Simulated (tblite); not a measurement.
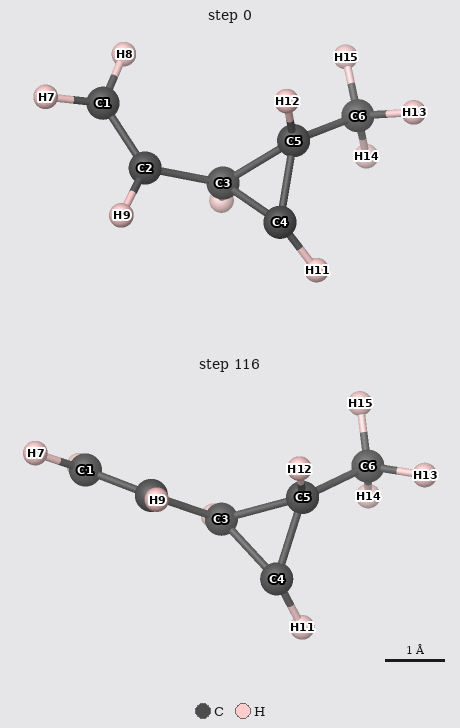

The structure of C₆H₉ (multiplicity 2) before (top) and after (bottom) a relaxation, at one scale.

A ball-and-stick model, seen from a free direction.

These are results of tblite 0.8.0, GFN2-xTB geometry optimisation, gas phase, not measurements. 

> Summarise the run.

The largest move after the best rigid fit is that of an H atom, 1.46 Å. By element the largest moves are H 1.46 Å, C 0.47 Å. Some distances before and after: C–C 1.433 → 1.473 Å, C–C 1.504 → 1.543 Å, C–C 1.491 → 1.512 Å, C–H 1.097 → 1.082 Å. Among the angles between lasting bonds that change: C–C–H 119.6° → 113.6°, C–C–H 123.3° → 128.3°, C–C–H 124.8° → 129.6°. Among other motions, torsion angles change about C–C by about 70°. After 116 geometry steps the energy has fallen by 30.9 kJ/mol. Cost: 0.45 s on 1 thread of Arm Neoverse V2, with other jobs on the host.
